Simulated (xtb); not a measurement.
Run report: C₃H₆B (charge −1), frequency calculation (part 1 of 2)

- system: C₃H₆B, charge −1, SMILES [BH3-]C1=CC1
- method: GFN2-xTB (xtb 6.7.1)

The geometry was optimised with GFN2-xTB.

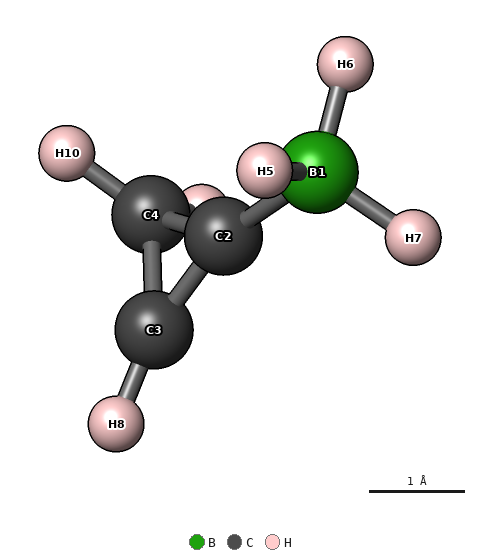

*The structure (ball-and-stick view, seen at a tilt; atoms are numbered from 1 in the order of the input).*

Bond lengths as drawn: B–C 1.59 Å, B–H 1.22 Å, C–C 1.31 to 1.53 Å and C–H 1.07 to 1.10 Å.

### Input file (coord)
```
$coord
     -1.883773487333      1.675336695787     -1.556510717071  b
     -0.121471595291     -0.278262171851     -0.104331779341  c
      0.625858395215     -2.559142707013      0.488569792261  c
      2.083989970237     -0.521847869315      1.742724329391  c
     -1.634669789585      1.338190657892     -3.833120471191  h
     -1.335261582399      3.853094876328     -1.024628402033  h
     -4.084661915640      1.255307270066     -0.975136474829  h
      0.527157999726     -4.574157673702      0.375318505612  h
      1.810489908220     -0.113818204486      3.755263754856  h
      4.012323199589     -0.074700873706      1.131851462345  h
$end
```

### File xtb.inp
```
$hess
   sccacc=10
$end
```

Command:
```bash
xtb coord --input xtb.inp --gfn 2 -c -1 -u 0 --hess | tee run.log
```

### The program's output
```
* xtb version 6.7.1
   ID    Z sym.   atoms
    1    5 b      1
    2    6 c      2-4
    3    1 h      5-10

           -------------------------------------------------
          |                Calculation Setup                |
           -------------------------------------------------

          program call               : xtb coord --input xtb.inp --gfn 2 -c -1 -u 0 --hess
          coordinate file            : coord
          omp threads                :                     1

           -------------------------------------------------
          |                 G F N 2 - x T B                 |
           -------------------------------------------------

      * Hamiltonian:
        H0-scaling (s, p, d)           1.850000    2.230000    2.230000
        zeta-weighting                 0.500000
      * Dispersion:
        s8                             2.700000
        a1                             0.520000
        a2                             5.000000
        s9                             5.000000
      * Repulsion:
        kExp                           1.500000    1.000000
        rExp                           1.000000
      * Coulomb:
        alpha                          2.000000
        third order                    shell-resolved
        anisotropic                    true
        a3                             3.000000
        a5                             4.000000
        cn-shift                       1.200000
        cn-exp                         4.000000
        max-rad                        5.000000

          ...................................................
          :                      SETUP                      :
          :.................................................:
          :  # basis functions                  22          :
          :  # atomic orbitals                  22          :
          :  # shells                           14          :
          :  # electrons                        22          :
          :  max. iterations                   250          :
          :  Hamiltonian                  GFN2-xTB          :
          :  restarted?                      false          :
          :  GBSA solvation                  false          :
          :  PC potential                    false          :
          :  electronic temp.          300.0000000     K    :
          :  accuracy                    1.0000000          :
          :  -> integral cutoff          0.2500000E+02      :
          :  -> integral neglect         0.1000000E-07      :
          :  -> SCF convergence          0.1000000E-05 Eh   :
          :  -> wf. convergence          0.1000000E-03 e    :
          :  Broyden damping             0.4000000          :
          :  net charge                         -1          :
          :  unpaired electrons                  0          :
          ...................................................

 iter      E             dE          RMSdq      gap      omega  full diag
   1    -10.7822177 -0.107822E+02  0.789E+00    5.16       0.0  T
   2    -10.9675627 -0.185345E+00  0.474E+00    5.02       1.0  T
   3    -10.9752106 -0.764794E-02  0.225E+00    4.73       1.0  T
   4    -10.9722704  0.294018E-02  0.121E+00    4.66       1.0  T
   5    -10.9846593 -0.123889E-01  0.507E-01    4.69       1.0  T
   6    -10.9858193 -0.115997E-02  0.209E-01    4.63       1.0  T
   7    -10.9860092 -0.189894E-03  0.859E-02    4.66       1.0  T
   8    -10.9860508 -0.416227E-04  0.224E-02    4.66       1.4  T
   9    -10.9860551 -0.426549E-05  0.741E-03    4.66       4.3  T
  10    -10.9860556 -0.526080E-06  0.116E-03    4.66      27.3  T
  11    -10.9860556  0.441380E-08  0.754E-04    4.66      41.9  T
  12    -10.9860556 -0.524467E-08  0.187E-04    4.66     169.2  T

   *** convergence criteria satisfied after 12 iterations ***

         #    Occupation            Energy/Eh            Energy/eV
      -------------------------------------------------------------
         1        2.0000           -0.4325310             -11.7698
       ...           ...                  ...                  ...
         5        2.0000           -0.2822279              -7.6798
         6        2.0000           -0.2465562              -6.7091
         7        2.0000           -0.2209656              -6.0128
         8        2.0000           -0.1944139              -5.2903
         9        2.0000           -0.1734580              -4.7200
        10        2.0000           -0.1646020              -4.4790
        11        2.0000           -0.1602161              -4.3597 (HOMO)
        12                          0.0111008               0.3021 (LUMO)
        13                          0.1778282               4.8390
        14                          0.2637870               7.1780
        15                          0.3156393               8.5890
        16                          0.4144209              11.2770
       ...                                ...                  ...
        22                          1.0667913              29.0289
      -------------------------------------------------------------
                  HL-Gap            0.1713169 Eh            4.6618 eV
             Fermi-level           -0.0745577 Eh           -2.0288 eV

 SCC (total)                   0 d,  0 h,  0 min,  0.011 sec
 SCC setup                      ...        0 min,  0.000 sec (  1.186%)
 Dispersion                     ...        0 min,  0.001 sec (  8.179%)
 classical contributions        ...        0 min,  0.000 sec (  0.243%)
 integral evaluation            ...        0 min,  0.001 sec (  7.751%)
 iterations                     ...        0 min,  0.006 sec ( 52.279%)
 molecular gradient             ...        0 min,  0.003 sec ( 27.531%)
 printout                       ...        0 min,  0.000 sec (  2.561%)

         :::::::::::::::::::::::::::::::::::::::::::::::::::::
         ::                     SUMMARY                     ::
         :::::::::::::::::::::::::::::::::::::::::::::::::::::
         :: total energy             -10.812140383751 Eh    ::
         :: gradient norm              0.000037629127 Eh/a0 ::
         :: HOMO-LUMO gap              4.661770651760 eV    ::
         ::.................................................::
         :: SCC energy               -10.986052574563 Eh    ::
         :: -> isotropic ES            0.145815151816 Eh    ::
         :: -> anisotropic ES          0.020551645753 Eh    ::
         :: -> anisotropic XC          0.007780786957 Eh    ::
         :: -> dispersion             -0.006894299053 Eh    ::
         :: repulsion energy           0.173912190812 Eh    ::
         :: add. restraining           0.000000000000 Eh    ::
         :: total charge              -1.000000000000 e     ::
         :::::::::::::::::::::::::::::::::::::::::::::::::::::

           -------------------------------------------------
          |                Numerical Hessian                |
           -------------------------------------------------
step length          :   0.00500
SCC accuracy         :  10.00000
Hessian scale factor :   1.00000
frozen atoms in %    :   0.00000    0
RMS gradient         :   0.00004
estimated CPU  time      0.01 min

writing file <hessian>.

 projected vibrational frequencies (cm⁻¹)
eigval :       -0.00    -0.00    -0.00    -0.00     0.00     0.00
eigval :      -75.79   262.50   264.19   604.46   623.98   848.40
eigval :      873.80   939.30   959.26   984.59  1011.27  1056.24
eigval :     1167.26  1172.47  1246.82  1248.47  1511.71  1794.66
eigval :     2078.96  2100.08  2206.91  2803.88  2877.33  3114.28
           -------------------------------------------------
          |                Property Printout                |
           -------------------------------------------------

    * Orbital Energies and Occupations

         #    Occupation            Energy/Eh            Energy/eV
      -------------------------------------------------------------
         1        2.0000           -0.4325311             -11.7698
         2        2.0000           -0.3720852             -10.1250
         3        2.0000           -0.3431599              -9.3379
         4        2.0000           -0.3086759              -8.3995
         5        2.0000           -0.2822299              -7.6799
         6        2.0000           -0.2465579              -6.7092
         7        2.0000           -0.2209664              -6.0128
         8        2.0000           -0.1944153              -5.2903
         9        2.0000           -0.1734598              -4.7201
        10        2.0000           -0.1646040              -4.4791
        11        2.0000           -0.1602175              -4.3597 (HOMO)
        12                          0.0111002               0.3021 (LUMO)
        13                          0.1778277               4.8389
        14                          0.2637868               7.1780
        15                          0.3156380               8.5889
        16                          0.4144197              11.2769
        17                          0.4177928              11.3687
        18                          0.4809251              13.0866
        19                          0.4830057              13.1433
        20                          0.5282865              14.3754
        21                          0.6469548              17.6045
        22                          1.0667904              29.0288
      -------------------------------------------------------------
                  HL-Gap            0.1713177 Eh            4.6618 eV
             Fermi-level           -0.0745587 Eh           -2.0288 eV

     #   Z          covCN         q      C6AA      α(0)
     1   5 b        3.635     0.178    19.287     7.161
     2   6 c        2.853    -0.080    29.996     8.977
     3   6 c        2.885    -0.099    30.483     9.052
     4   6 c        3.800    -0.062    21.697     6.632
     5   1 h        0.912    -0.252    15.771     6.212
     6   1 h        0.914    -0.259    16.547     6.363
     7   1 h        0.912    -0.253    15.819     6.221
     8   1 h        0.927    -0.043     3.932     3.101
     9   1 h        0.924    -0.065     4.473     3.307
    10   1 h        0.924    -0.065     4.473     3.307

 Mol. C6AA /au·bohr⁶  :       1462.338082
 Mol. C8AA /au·bohr⁸  :      30663.684286
 Mol. α(0) /au        :         60.332348
```

Cost: the xtb run behind this (10 atoms in its input) needed 0.55 s of wall time on one thread of Intel Xeon at 2.5 GHz (Skylake/Cascade Lake). The host was shared with other jobs.
